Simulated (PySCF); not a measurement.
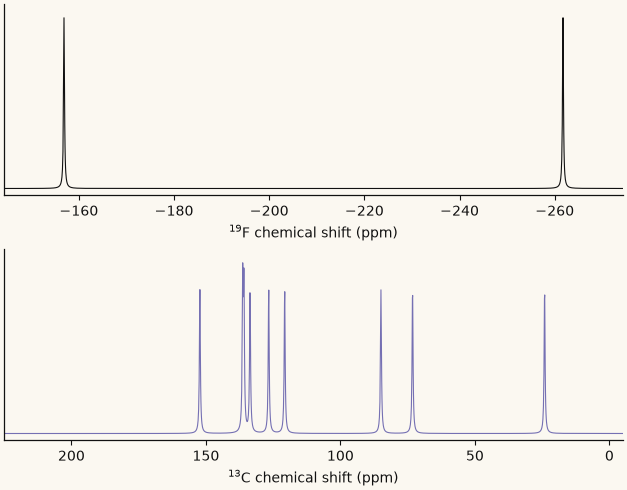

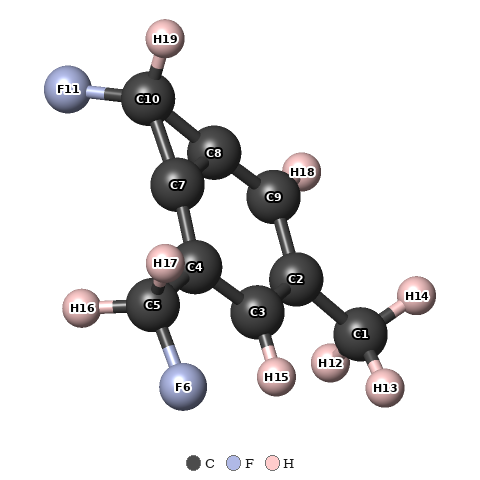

Spectrum and numbered structure of C₉H₈F₂, SMILES Cc1cc(CF)c2c(c1)[C@H]2F. GIAO shifts, PBE0/pcSseg-1 (IEF-PCM dichloromethane) with PySCF 2.14.0, at a PBE0-D3(BJ)/def2-SVP geometry (no frequency check), against CFCl₃ for ¹⁹F and TMS for ¹³C computed at the same level (¹⁹F: this reference is a hard case for the method, so all values can be off together by tens of ppm, and differences between signals are safer). fully decoupled, line heights follow the number of nuclei, widths are arbitrary (no quadrupolar broadening); values of one conformer, averaged over methyl-type rotors and exact or near symmetry; other conformers aren't averaged in.

Question: Which atoms give which ¹⁹F line?

Answer:
```csv
δ (ppm),nuclei,atoms
−156.9,1,F11
−261.7,1,F6
```

Question: Assign the ¹³C signals to the numbered atoms.

Answer:
```csv
δ (ppm),nuclei,atoms
152.2,1,C2
136.3,1,C4
135.9,1,C8
133.6,1,C3
126.7,1,C7
120.7,1,C9
84.9,1,C5
73.2,1,C10
24.1,1,C1
```

The order of signals that lie close, as those under 2 ppm apart, is within the error of the method.

The PBE0/pcSseg-1 NMR shielding run behind this (19 atoms in its input) took 42 s on one thread of Intel Xeon Platinum 8488C, with a peak memory of 1.2 GiB. The host was shared, so the time is rough.
